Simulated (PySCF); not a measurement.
# CH5FSi: property calculation

CH5FSi, computed with HF/cc-pVTZ, RHF (PySCF 2.14.0).

The geometry comes from this level: PBE0-D4/def2-TZVP.

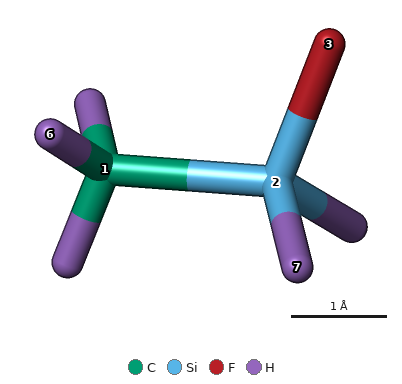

**Figure 1.** The structure (stick view, seen at a tilt; atoms are numbered from 1 in the order of the input). Bond lengths as drawn: C–H 1.09 Å, C–Si 1.85 Å, F–Si 1.60 Å and H–Si 1.48 Å.

**Input file (job.py)**
```python
# C[SiH2]F
import numpy
from pyscf import gto, scf, lo

system = gto.Mole()
system.atom = 'geometry.xyz'
system.verbose = 3
system.charge = 0
system.basis = 'cc-pvtz'
system.max_memory = 1860
system.build()

mf = scf.RHF(system)
mf = mf.density_fit(auxbasis='cc-pvdz-jkfit')
mf.conv_tol = 1e-10
mf.kernel()
if not mf.converged:
    mf = mf.newton().run(mf.mo_coeff, mf.mo_occ)

energy = mf.e_tot
print('Final energy', energy)
mf.analyze()
quad = mf.quad_moment()
occ = mf.mo_coeff[:, mf.mo_occ > 0]
iaos = lo.vec_lowdin(lo.iao.iao(system, occ), mf.get_ovlp())
c = iaos.T @ mf.get_ovlp() @ occ
pop_iao, q_iao = scf.hf.mulliken_pop(lo.iao.reference_mol(system), (c * mf.mo_occ[mf.mo_occ > 0]) @ c.T, numpy.eye(c.shape[0]), verbose=0)
print('IAO charges', numpy.round(q_iao, 4))
```

**File geometry.xyz**
```
8
CH5FSi
C     -0.521400     0.700300    -0.437000
Si     0.448400    -0.642000     0.395200
F      1.946500    -0.649600    -0.178800
H     -0.562400     0.542500    -1.517100
H     -1.546700     0.713200    -0.056500
H     -0.077200     1.680300    -0.248400
H      0.538700    -0.420800     1.860700
H     -0.133700    -1.981200     0.126000
```

Run as:
```bash
OMP_NUM_THREADS=1 python job.py
```

**The program's output**
```
converged SCF energy = -429.291073728951
Final energy -429.2910737289506
**** MO energy ****
MO #1   energy= -68.8082012860197  occ= 2
MO #2   energy= -26.2743540960471  occ= 2
MO #3   energy= -11.2165122809954  occ= 2
MO #4   energy= -6.1523384755344   occ= 2
MO #5   energy= -4.25958146474482  occ= 2
MO #6   energy= -4.2584779685293   occ= 2
MO #7   energy= -4.25820984726185  occ= 2
MO #8   energy= -1.57593285518991  occ= 2
MO #9   energy= -0.961052312226061 occ= 2
MO #10  energy= -0.752691403362295 occ= 2
MO #11  energy= -0.658981898080523 occ= 2
MO #12  energy= -0.65852673401432  occ= 2
MO #13  energy= -0.618321925858186 occ= 2
MO #14  energy= -0.571498199690767 occ= 2
MO #15  energy= -0.561261661731474 occ= 2
MO #16  energy= -0.47266829959193  occ= 2
MO #17  energy= -0.463507736465003 occ= 2
MO #18  energy= 0.133975218294732  occ= 0
MO #19  energy= 0.144766703569056  occ= 0
MO #20  energy= 0.193184994474972  occ= 0
MO #21  energy= 0.20286239924598   occ= 0
MO #22  energy= 0.207137147049488  occ= 0
MO #23  energy= 0.218899120422676  occ= 0
MO #24  energy= 0.22497287182805   occ= 0
MO #25  energy= 0.308618610080925  occ= 0
MO #26  energy= 0.345638232067389  occ= 0
MO #27  energy= 0.356652630310171  occ= 0
MO #28  energy= 0.373689610106916  occ= 0
MO #29  energy= 0.380003680994582  occ= 0
MO #30  energy= 0.430549581114549  occ= 0
MO #31  energy= 0.437144440325704  occ= 0
MO #32  energy= 0.448772619718915  occ= 0
MO #33  energy= 0.486943006903861  occ= 0
MO #34  energy= 0.493386029839603  occ= 0
MO #35  energy= 0.542011473782265  occ= 0
MO #36  energy= 0.623688957059231  occ= 0
MO #37  energy= 0.63242698542372   occ= 0
MO #38  energy= 0.634006562358385  occ= 0
MO #39  energy= 0.702093444990254  occ= 0
MO #40  energy= 0.74240801414888   occ= 0
MO #41  energy= 0.763338651279989  occ= 0
MO #42  energy= 0.829381555606524  occ= 0
MO #43  energy= 0.852891974154632  occ= 0
MO #44  energy= 0.885647708101517  occ= 0
MO #45  energy= 0.940655886864316  occ= 0
MO #46  energy= 0.946322684013781  occ= 0
MO #47  energy= 1.05129330031498   occ= 0
MO #48  energy= 1.05307261759685   occ= 0
MO #49  energy= 1.05601522785209   occ= 0
MO #50  energy= 1.09593445425839   occ= 0
MO #51  energy= 1.11411963976247   occ= 0
MO #52  energy= 1.13453883263291   occ= 0
MO #53  energy= 1.15739003677164   occ= 0
MO #54  energy= 1.16629918648342   occ= 0
MO #55  energy= 1.17996839115975   occ= 0
MO #56  energy= 1.20303917043591   occ= 0
MO #57  energy= 1.26574002350883   occ= 0
MO #58  energy= 1.26813757279357   occ= 0
MO #59  energy= 1.3022559961356    occ= 0
MO #60  energy= 1.34564231577179   occ= 0
MO #61  energy= 1.35042892693426   occ= 0
MO #62  energy= 1.40893515595342   occ= 0
MO #63  energy= 1.45593677326976   occ= 0
MO #64  energy= 1.49165882241345   occ= 0
MO #65  energy= 1.50354424216595   occ= 0
MO #66  energy= 1.51671757618524   occ= 0
MO #67  energy= 1.54399263565084   occ= 0
MO #68  energy= 1.55511355497304   occ= 0
MO #69  energy= 1.57245031505672   occ= 0
MO #70  energy= 1.61390363810988   occ= 0
MO #71  energy= 1.65562087510192   occ= 0
MO #72  energy= 1.68814796274768   occ= 0
MO #73  energy= 1.72461923223817   occ= 0
MO #74  energy= 1.73908536392098   occ= 0
MO #75  energy= 1.77824820954701   occ= 0
MO #76  energy= 1.82048105740952   occ= 0
MO #77  energy= 1.84447347472923   occ= 0
MO #78  energy= 2.01152946606052   occ= 0
MO #79  energy= 2.39907157689781   occ= 0
MO #80  energy= 2.40822320405306   occ= 0
MO #81  energy= 2.54445921534326   occ= 0
MO #82  energy= 2.55528350225387   occ= 0
MO #83  energy= 2.59690155273915   occ= 0
MO #84  energy= 2.67417925221322   occ= 0
MO #85  energy= 2.68314563794923   occ= 0
MO #86  energy= 2.78085375329302   occ= 0
MO #87  energy= 2.78620956527537   occ= 0
MO #88  energy= 2.85884625103786   occ= 0
MO #89  energy= 3.02701926762815   occ= 0
MO #90  energy= 3.06449222542001   occ= 0
MO #91  energy= 3.07600293572141   occ= 0
MO #92  energy= 3.1182080447247    occ= 0
MO #93  energy= 3.12017100723963   occ= 0
MO #94  energy= 3.15137444990613   occ= 0
MO #95  energy= 3.15639644073735   occ= 0
MO #96  energy= 3.24952876454823   occ= 0
MO #97  energy= 3.2806162029447    occ= 0
MO #98  energy= 3.3239827326938    occ= 0
MO #99  energy= 3.36240071647691   occ= 0
MO #100 energy= 3.42117796868929   occ= 0
MO #101 energy= 3.45228521196679   occ= 0
MO #102 energy= 3.57465857313265   occ= 0
MO #103 energy= 3.61067642571486   occ= 0
MO #104 energy= 3.61210740180212   occ= 0
MO #105 energy= 3.62588415144097   occ= 0
MO #106 energy= 3.63369643645953   occ= 0
MO #107 energy= 3.68604203302842   occ= 0
MO #108 energy= 3.73394010048427   occ= 0
MO #109 energy= 3.73743728087393   occ= 0
MO #110 energy= 3.74253146805702   occ= 0
MO #111 energy= 3.78671676240463   occ= 0
MO #112 energy= 3.86961875607676   occ= 0
MO #113 energy= 3.87473488821616   occ= 0
MO #114 energy= 3.91903562370049   occ= 0
MO #115 energy= 3.94403563391449   occ= 0
MO #116 energy= 3.96529172810634   occ= 0
MO #117 energy= 4.05836424719945   occ= 0
MO #118 energy= 4.09734771613427   occ= 0
MO #119 energy= 4.10810231577678   occ= 0
MO #120 energy= 4.16010127541895   occ= 0
MO #121 energy= 4.18708056283586   occ= 0
MO #122 energy= 4.24745685088653   occ= 0
MO #123 energy= 4.28106411418713   occ= 0
MO #124 energy= 4.30699442762546   occ= 0
MO #125 energy= 4.34646548801364   occ= 0
MO #126 energy= 4.38203047445989   occ= 0
MO #127 energy= 4.40001066436663   occ= 0
MO #128 energy= 4.40105253616706   occ= 0
MO #129 energy= 4.4119470868356    occ= 0
MO #130 energy= 4.42863402935256   occ= 0
MO #131 energy= 4.47521119366719   occ= 0
MO #132 energy= 4.52405388505443   occ= 0
MO #133 energy= 4.57504931436487   occ= 0
MO #134 energy= 4.86470567656344   occ= 0
MO #135 energy= 4.96938322606908   occ= 0
MO #136 energy= 5.03951085310081   occ= 0
MO #137 energy= 5.05114207999776   occ= 0
MO #138 energy= 5.25002933638011   occ= 0
MO #139 energy= 5.27713106886925   occ= 0
MO #140 energy= 5.29675851267994   occ= 0
MO #141 energy= 5.38459154565057   occ= 0
MO #142 energy= 5.42566309919202   occ= 0
MO #143 energy= 5.43027931078717   occ= 0
MO #144 energy= 5.51288933820502   occ= 0
MO #145 energy= 5.56861244256899   occ= 0
MO #146 energy= 5.63409596041292   occ= 0
MO #147 energy= 5.63953669807885   occ= 0
MO #148 energy= 5.99294954536949   occ= 0
MO #149 energy= 6.21616871444679   occ= 0
MO #150 energy= 6.21873229154369   occ= 0
MO #151 energy= 7.45214202281234   occ= 0
MO #152 energy= 7.45664031358749   occ= 0
MO #153 energy= 7.47958672451053   occ= 0
MO #154 energy= 7.48349460100681   occ= 0
MO #155 energy= 7.48882800464819   occ= 0
MO #156 energy= 7.49671002356972   occ= 0
MO #157 energy= 7.53293074548852   occ= 0
MO #158 energy= 8.97437903041627   occ= 0
MO #159 energy= 8.98127223743266   occ= 0
MO #160 energy= 9.2424163113347    occ= 0
MO #161 energy= 9.25841537795619   occ= 0
MO #162 energy= 9.37845906970151   occ= 0
MO #163 energy= 11.7012713221306   occ= 0
MO #164 energy= 13.1304772644321   occ= 0
 ** Mulliken atomic charges  **
charge of    0C =     -0.58867
charge of    1Si =      1.13097
charge of    2F =     -0.56470
charge of    3H =      0.11649
charge of    4H =      0.11604
charge of    5H =      0.11645
charge of    6H =     -0.16327
charge of    7H =     -0.16331
Dipole moment(X, Y, Z, Debye): -1.69805,  0.59820,  0.12068
Traceless quadrupole moment (Debye*A):

IAO charges [-0.7368  1.298  -0.5949  0.1461  0.1449  0.146  -0.2016 -0.2017]
```

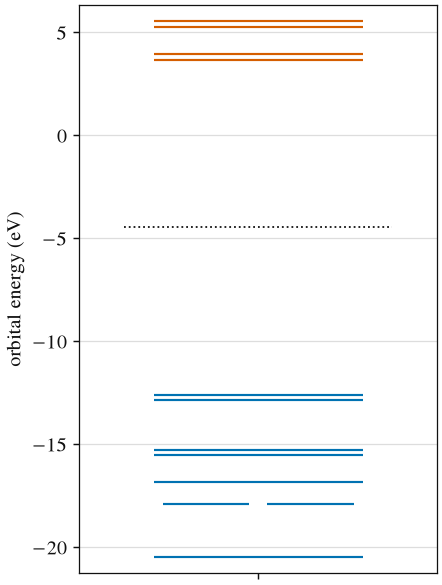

**Figure 2.** Orbital energies near the frontier; the dotted line parts filled from empty levels, and levels within 0.02 eV of each other stand side by side. Highest filled −12.61 eV, lowest empty 3.65 eV, 16.26 eV apart.

**Key numbers**

```tsv
quantity	value
outcome	converged
total energy	−429.291074 hartree
basis functions	164
HOMO	−12.61 eV
LUMO	3.65 eV
dipole moment	1.80 D
hardware	1 thread of Arm Neoverse V2, 24 GiB of memory available, shared host
wall time	1.9 s
peak memory	0.18 GiB
```
